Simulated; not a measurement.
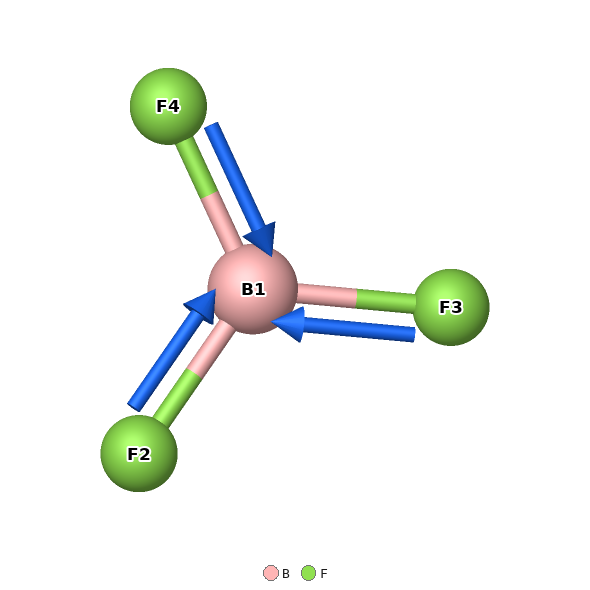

The arrows show one normal mode. Harmonic vibrations computed with RKS PBE0-D4/def2-TZVP at a stationary point of the same level.

What kind of motion is it?

Answer. Mostly in-phase stretching of 3 B–F bonds.

Estimate its harmonic wavenumber.

Answer. 897 cm⁻¹; it is mode 4 of 6 counted from the lowest.

Cost: the PBE0-D4/def2-TZVP vibrational analysis behind this (4 atoms in its input) took 7.5 s of wall time on 4 threads of Arm Neoverse N1. The host was shared, so the time is rough. The program was a development build.
